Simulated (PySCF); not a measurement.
# [VO2]-: singlet, from a bent start

Where does singlet [VO2]- go from a bent start, is the end point a minimum, and what are its modes, charges and moments?

Method: PBE0, basis V def2-TZVPD, O def2-TZVPD, no relativity, density fitting; program: PySCF 2.14.0.

## 1. The system as given

3 atoms, charge -1, spin multiplicity 1.

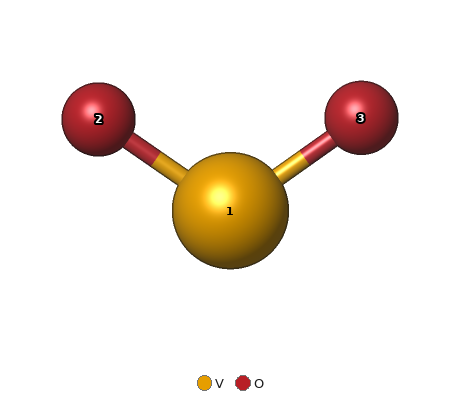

Start geometry, drawn with vanadium amber, oxygen red; atoms are numbered from 1 in the order of the file.

```xyz
3
charge -1 multiplicity 1
V     0.0000    0.0000    0.0000
O     1.3844    0.0000    0.9693
O    -1.3844    0.0000    0.9693
```

## 2. The SCF at the typed geometry

The steps below are one call of a driver around PySCF. For each, scf.py gives the equivalent set-up of the SCF; relaxations use the driver's own optimiser. After this first run the driver tries any further starts and a stability analysis.

The input, scf.py:

```python
from pyscf import gto, scf, dft
mol = gto.M(atom='''
V      0.000000     0.000000     0.000000
O      1.384400     0.000000     0.969300
O     -1.384400     0.000000     0.969300''',
    basis={'V': 'def2-TZVPD', 'O': 'def2-TZVPD'},
    charge=-1, spin=0)
mf = dft.RKS(mol, xc='PBE0')
mf.grids.atom_grid = (50, 194)
aux = {'V': 'def2-universal-JKFIT', 'O': 'def2-universal-JKFIT'}
mf = mf.density_fit(auxbasis=aux)
mf.conv_tol = 1e-08
mf.diis_space = 10
mf.max_cycle = 60
mf.init_guess = 'minao'
mf.verbose = 4
mf.kernel()
```

On the command line:

```bash
$ OMP_NUM_THREADS=2 python axn.py task.json out
```

Log, cut to the lines that bear on the results:

```text
[... the frontier levels of the middle cycles are left out ...]
init E= -1093.76726958168
  HOMO = -0.25222157921077  LUMO = -0.244621871108474  gap/eV = 0.20680
cycle= 1 E= -1093.77487043425  delta_E= -0.0076  |g|= 1.37  |ddm|= 3.37
  HOMO = 0.118439861947638  LUMO = 0.150192905179568  gap/eV = 0.86404
cycle= 2 E= -1084.34819992936  delta_E= 9.43  |g|= 6.41  |ddm|= 5.58
  HOMO = 0.0907757832459879  LUMO = 0.139983011846631  gap/eV = 1.33900
cycle= 3 E= -1093.60677745104  delta_E= -9.26  |g|= 1.59  |ddm|= 5.26
cycle= 4 E= -1093.96109661579  delta_E= -0.354  |g|= 1.11  |ddm|= 5.74
cycle= 5 E= -1094.12684418906  delta_E= -0.166  |g|= 0.542  |ddm|= 0.847
cycle= 6 E= -1094.1768684447  delta_E= -0.05  |g|= 0.133  |ddm|= 0.595
cycle= 7 E= -1094.18056318888  delta_E= -0.00369  |g|= 0.0593  |ddm|= 0.147
cycle= 8 E= -1094.1810821159  delta_E= -0.000519  |g|= 0.0486  |ddm|= 0.0684
cycle= 9 E= -1094.18157823161  delta_E= -0.000496  |g|= 0.0264  |ddm|= 0.0765
cycle= 10 E= -1094.18176307946  delta_E= -0.000185  |g|= 0.00318  |ddm|= 0.058
cycle= 11 E= -1094.18177002844  delta_E= -6.95e-06  |g|= 0.00227  |ddm|= 0.0161
cycle= 12 E= -1094.18177113764  delta_E= -1.11e-06  |g|= 0.000624  |ddm|= 0.00426
cycle= 13 E= -1094.18177133725  delta_E= -2e-07  |g|= 5.36e-05  |ddm|= 0.00282
cycle= 14 E= -1094.18177133799  delta_E= -7.42e-10  |g|= 1.4e-05  |ddm|= 7.59e-05
  HOMO = -0.00610843979499265  LUMO = 0.0739019351418606  gap/eV = 2.17719
Extra cycle  E= -1094.18177133718  delta_E= 8.06e-10  |g|= 7.27e-05  |ddm|= 5e-05
converged SCF energy = -1094.18177133718
```

This step, with its further starts and checks, took 10 s on 2 threads of Intel Xeon Platinum 8488C (Sapphire Rapids), shared host.

The starts that the driver tried:

| start | energy (Eh) |
| --- | --- |
| the minimal-basis guess | -1094.181771 |
| a thermally smeared density | -1094.181771 |
| a smeared PBE density | -1094.181771 |

No lower closed-shell solution turned up from the other starts or in the test of internal stability.

## 3. Relaxation: bent start, singlet

The program finds C2v symmetry in the start, which this walk keeps. Threshold on the gradient: 0.0003 Eh/bohr, with a further test on the energy change.

Changes to scf.py since step 2:

```diff
@@ -3,3 +3,3 @@
-V      0.000000     0.000000     0.000000
-O      1.384400     0.000000     0.969300
-O     -1.384400     0.000000     0.969300''',
+V      0.000000     0.000000    -0.373885
+O      1.384400     0.000000     0.595415
+O     -1.384400     0.000000     0.595415''',
@@ -15 +14,0 @@
-mf.init_guess = 'minao'
```

Steps of the walk:

| step | energy (Eh) | change (kJ/mol) | largest symmetric gradient (Eh/bohr) |
| --- | --- | --- | --- |
| 0 | -1094.181771 | 0.00 | 0.07800 |
| 1 | -1094.192580 | -28.38 | 0.00618 |
| 2 | -1094.193006 | -29.50 | 0.00124 |
| 3 | -1094.193010 | -29.51 | 0.00026 |
| 4 | -1094.193010 | -29.51 | 0.00002 |

The walk took 8.2 s.

Positions (Å) and forces (eV/Å) along the way:

```
step 0
V    0.000   0.000  -0.374   0.000   0.000   4.011
O    1.384   0.000   0.595  -2.649   0.000  -2.006
O   -1.384   0.000   0.595   2.649   0.000  -2.006
step 1
V    0.000   0.000  -0.324  -0.001   0.000  -0.318
O    1.337   0.000   0.570  -0.213   0.000   0.159
O   -1.337   0.000   0.570   0.214   0.000   0.158
step 2
V    0.000   0.000  -0.344   0.000   0.000  -0.064
O    1.311   0.000   0.581   0.001   0.000   0.032
O   -1.311   0.000   0.581  -0.001   0.000   0.032
step 3
V    0.000   0.000  -0.347   0.000   0.000   0.013
O    1.309   0.000   0.582  -0.005   0.000  -0.007
O   -1.309   0.000   0.582   0.005   0.000  -0.007
step 4
V    0.000   0.000  -0.347   0.000   0.000  -0.001
O    1.309   0.000   0.582   0.001   0.000   0.001
O   -1.309   0.000   0.582  -0.001   0.000   0.001
```

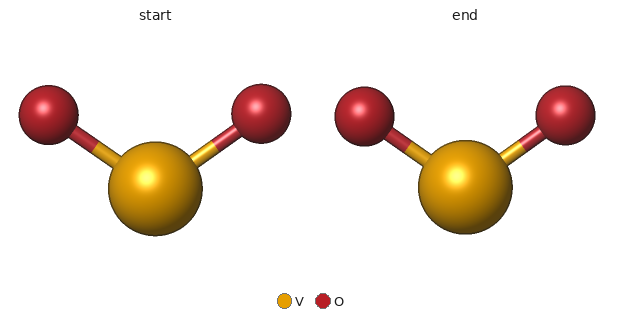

Start and end of the relaxation.

After 4 steps and 29.5 kJ/mol it ends at C2v: V–O 1.604 Å (×2); O–V–O 109.3°.

## 4. Is it a minimum? Harmonic modes

The point is checked on the finer grid, and tightened if its gradient asks for it. The Hessian and the dipole derivatives come from central differences of analytic gradients, with steps of 0.02 bohr.

Changes to scf.py since step 3:

```diff
@@ -3,3 +3,3 @@
-V      0.000000     0.000000    -0.373885
-O      1.384400     0.000000     0.595415
-O     -1.384400     0.000000     0.595415''',
+V      0.000000     0.000000    -0.358287
+O      1.308432     0.000000     0.570366
+O     -1.308432     0.000000     0.570366''',
@@ -9 +9 @@
-mf.grids.atom_grid = (50, 194)
+mf.grids.atom_grid = (75, 302)
@@ -12 +12 @@
-mf.conv_tol = 1e-08
+mf.conv_tol = 1e-10
```

The driver hands on the density of the step before, so the log starts near convergence.

Log of the central SCF (cycles and frontier levels):

```text
init E= -1094.19302727097
  HOMO = 0.00214791621528576  LUMO = 0.084661397406493  gap/eV = 2.24531
cycle= 1 E= -1094.1930272709  delta_E= 6.64e-11  |g|= 2.06e-05  |ddm|= 2.46e-05
  HOMO = 0.0021440490954916  LUMO = 0.0846570557040893  gap/eV = 2.24529
cycle= 2 E= -1094.19302726901  delta_E= 1.89e-09  |g|= 0.000111  |ddm|= 0.000112
  HOMO = 0.00214711559086567  LUMO = 0.0846605037376553  gap/eV = 2.24530
cycle= 3 E= -1094.19302727096  delta_E= -1.95e-09  |g|= 4.3e-06  |ddm|= 8.91e-05
  HOMO = 0.0021472310744528  LUMO = 0.0846606440616979  gap/eV = 2.24530
cycle= 4 E= -1094.19302727096  delta_E=    0  |g|= 9.69e-07  |ddm|= 4.48e-06
  HOMO = 0.0021472488049028  LUMO = 0.0846606750642453  gap/eV = 2.24530
Extra cycle  E= -1094.19302727096  delta_E= 6.82e-13  |g|= 3.17e-06  |ddm|= 2.26e-06
converged SCF energy = -1094.19302727096
```

The whole step took 26 s.

Geometry: C2v; V–O 1.604 Å (×2); O–V–O 109.3°.

Modes, for the most abundant isotopes:

```tsv
symmetry	ω (cm⁻¹)	IR (km/mol)	μ (u)	type
a1	370	10.6	18.19	bend
b2	1003	292	20.05	stretch
a1	1026	358	18.69	stretch
```

No imaginary mode, so this is a minimum.

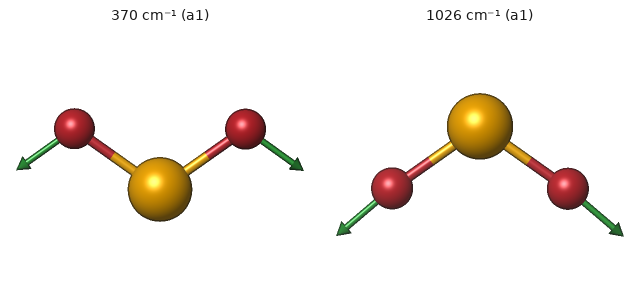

Displacements of 2 of the modes, as arrows (one member where a mode is degenerate).

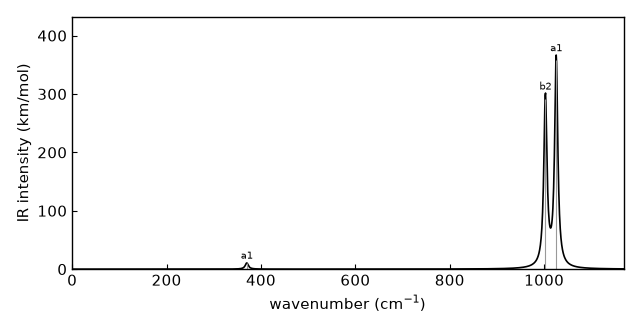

The harmonic infrared spectrum (widths in cm⁻¹). Lines are broadened to a width of 8 cm⁻¹ (Lorentzian).

Constants and moments:

* Dipole moment about the centre of mass: 0.74 D
* Highest occupied level: 0.06 eV
* Lowest empty level: 2.30 eV
* Rotational constants: 0.9948, 0.3078, 0.2351 cm⁻¹
* Zero-point energy: 14.3 kJ/mol
* Principal polarisabilities: 99.5, 141.1, 144.0 bohr³
* Principal traceless quadrupole moments about the centre of mass: -4.49, 0.63, 3.86 D Å
* Entropy at 298.15 K and 1 bar: 258.1 J/(mol K)
* Heat capacity Cp at 298.15 K: 42.7 J/(mol K)
* Enthalpy at 298.15 K above 0 K: 10.99 kJ/mol
* Rotational symmetry number: 2

Populations by atom (charges in e):

```csv
atom,Mulliken,Löwdin,polar tensor,Mayer order to V1
V1,0.36,0.35,0.72,–
"O2,3",-0.68,-0.68,-0.86,1.61
```

Outer orbital energies (eV). occupied: -19.26, -5.37, -5.15, -4.34, -4.15, -4.07, -2.86, 0.06; empty: 2.30, 2.53, 3.78, 3.91.

Mulliken populations on V1: s 7.20, p 12.25, d 3.16, f 0.02.

## 5. A spin-polarised start

A stability analysis found the closed shell of the lowest minimum unstable towards spin polarisation, so the unrestricted solution is followed.

The program finds C2v symmetry in the start, which may break.

Changes to scf.py since step 4:

```diff
@@ -3,3 +3,3 @@
-V      0.000000     0.000000    -0.358287
-O      1.308432     0.000000     0.570366
-O     -1.308432     0.000000     0.570366''',
+V      0.000000     0.000000    -0.358207
+O      1.308432     0.000000     0.570446
+O     -1.308432     0.000000     0.570446''',
@@ -8,2 +8,2 @@
-mf = dft.RKS(mol, xc='PBE0')
-mf.grids.atom_grid = (75, 302)
+mf = dft.UKS(mol, xc='PBE0')
+mf.grids.atom_grid = (50, 194)
@@ -12 +12 @@
-mf.conv_tol = 1e-10
+mf.conv_tol = 1e-08
```

Steps of the walk:

| step | energy (Eh) | change (kJ/mol) | largest gradient (Eh/bohr) |
| --- | --- | --- | --- |
| 0 | -1094.207336 | 0.00 | 0.01551 |
| 1 | -1094.208888 | -4.07 | 0.00479 |
| 2 | -1094.209162 | -4.80 | 0.00054 |
| 3 | -1094.209165 | -4.80 | 0.00005 |

The walk took 11 s.

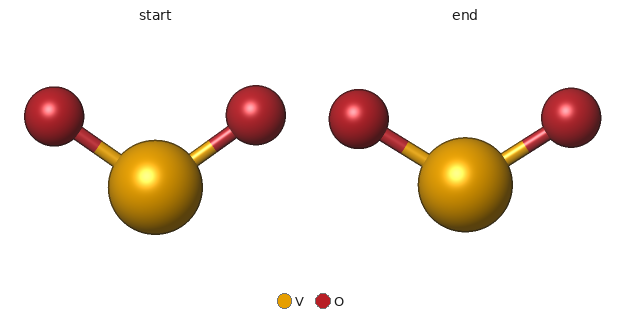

Start and end of the relaxation.

End point (C2v, 3 steps, 4.8 kJ/mol gained): V–O 1.626 Å (×2); O–V–O 116.0°.

## 6. Hessian and properties

The same treatment as at the point before.

Changes to scf.py since step 5:

```diff
@@ -3,3 +3,3 @@
-V      0.000000     0.000000    -0.358207
-O      1.308432     0.000000     0.570446
-O     -1.308432     0.000000     0.570446''',
+V     -0.000000    -0.000000    -0.333258
+O      1.378113     0.000000     0.529909
+O     -1.378113    -0.000000     0.529911''',
@@ -9 +9 @@
-mf.grids.atom_grid = (50, 194)
+mf.grids.atom_grid = (75, 302)
@@ -12 +12 @@
-mf.conv_tol = 1e-08
+mf.conv_tol = 1e-10
```

SCF at the final geometry:

```text
init E= -1094.2091492377
[... the frontier-level lines of each cycle are left out ...]
cycle= 1 E= -1094.20914923735  delta_E= 3.54e-10  |g|= 3.41e-05  |ddm|= 2.48e-05
cycle= 2 E= -1094.20914922881  delta_E= 8.54e-09  |g|= 0.000167  |ddm|= 0.000118
cycle= 3 E= -1094.20914923773  delta_E= -8.92e-09  |g|= 5.07e-07  |ddm|= 9.83e-05
cycle= 4 E= -1094.20914923773  delta_E= -2.27e-13  |g|= 4.32e-07  |ddm|= 1.61e-06
Extra cycle  E= -1094.20914923773  delta_E= 2.27e-13  |g|= 6.36e-07  |ddm|= 2.83e-06
converged SCF energy = -1094.20914923773  <S^2> = 0.95525421  2S+1 = 2.1956814
```

The whole step took 63 s on 2 threads of Intel Xeon Platinum 8488C (Sapphire Rapids), shared host.

Geometry: C2v; V–O 1.626 Å (×2); O–V–O 115.9°.

Harmonic modes (main isotopes):

| ω (cm⁻¹) | IR (km/mol) | type |
| --- | --- | --- |
| 297 | 10.2 | bend |
| 963 | 406 | stretch |
| 968 | 326 | stretch |

All wavenumbers are real: a minimum.

Here the density breaks the symmetry of the frame, and no labels are given.

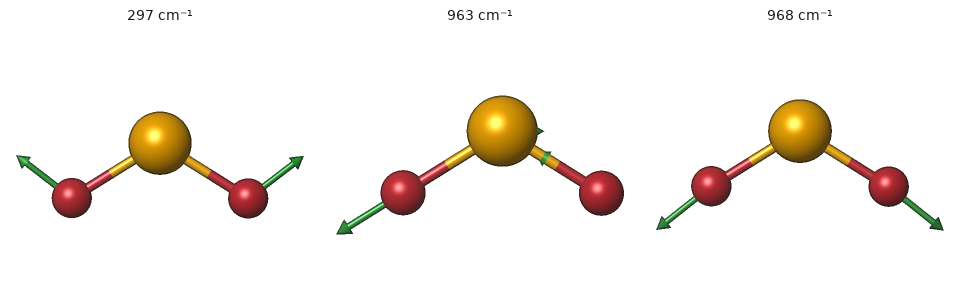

How the atoms move in 3 of the modes.

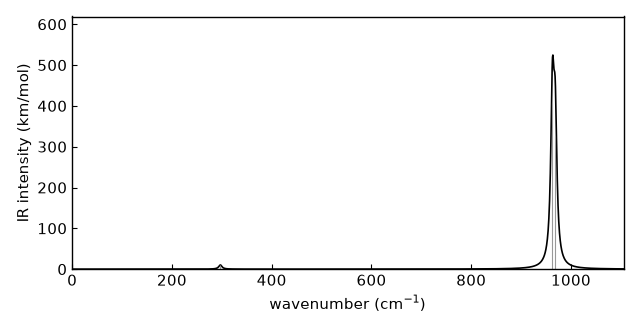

The harmonic infrared spectrum (widths in cm⁻¹). Lines are broadened to a width of 8 cm⁻¹ (Lorentzian).

Constants and moments:

```yaml
Dipole_moment_about_the_centre_of_mass: 1.97 D
Highest_occupied_level: -0.28 eV
Lowest_empty_level: 2.56 eV
Rotational_constants: 1.151, 0.2775, 0.2236 cm⁻¹
Zero-point_energy: 13.3 kJ/mol
Principal_polarisabilities: 28.9, 80.9, 113.7 bohr³
Principal_traceless_quadrupole_moments_about_the_centre_of_mass: -8.92, 3.85, 5.07 D Å
Entropy_at_298.15_K_and_1_bar: 259.8 J/(mol K)
Heat_capacity_Cp_at_298.15_K: 43.8 J/(mol K)
Enthalpy_at_298.15_K_above_0_K: 11.25 kJ/mol
Rotational_symmetry_number: 2
Spin_squared_⟨S²⟩: 0.955
```

Populations by atom (charges in e):

```csv
atom,Mulliken,Löwdin,polar tensor,spin (Mulliken),Mayer order to V1
V1,0.70,0.41,0.94,0.00,–
"O2,3",-0.85,-0.71,-0.97,0.00,1.61
```

Mulliken populations on V1: s 6.66, p 12.33, d 3.29, f 0.02.

## 7. The points found, side by side

| spin | group | bonds | imaginary modes (cm⁻¹) | ΔE (kJ/mol) | with zero-point energy |
| --- | --- | --- | --- | --- | --- |
| broken-symmetry (Ms = 0) | C2v (density of lower symmetry) | V–O 1.626 Å (×2) | none | 0.0 | 0.0 |
| singlet | C2v | V–O 1.604 Å (×2) | none | 42.3 | 43.3 |

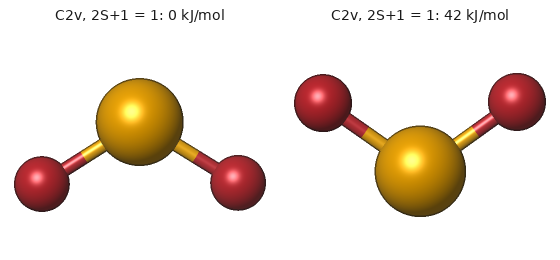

The points, lowest first (vanadium amber, oxygen red).

## 8. Summary of results

| quantity | value |
| --- | --- |
| minimum | broken-symmetry (Ms = 0), C2v |
| geometry | V–O 1.626 Å (×2); O–V–O 115.9° |
| wavenumbers (cm⁻¹) | 297, 963, 968 |
| dipole moment (centre of mass) | 1.97 D |
| highest occupied, lowest empty level (either spin) | -0.28, 2.56 eV |
| polar-tensor charge of V1 | +0.94 e |
| zero-point energy | 13.3 kJ/mol |
| entropy at 298.15 K | 259.8 J/(mol K) |
| ⟨S²⟩ | 0.955 |

In words: The bent start keeps its C2v symmetry and ends in a minimum. The determinant is spin-contaminated (⟨S²⟩ = 0.96 against 0.00), so it is no pure spin state. In the infrared the band at 963 cm⁻¹ (stretch) leads. Other starts or spin states, not run here, may lie lower. The determinant is spin-contaminated (⟨S²⟩ = 0.96, pure value 0.00). The SCF density has lower symmetry than the nuclear frame.

The search up to here took 2.1 min.
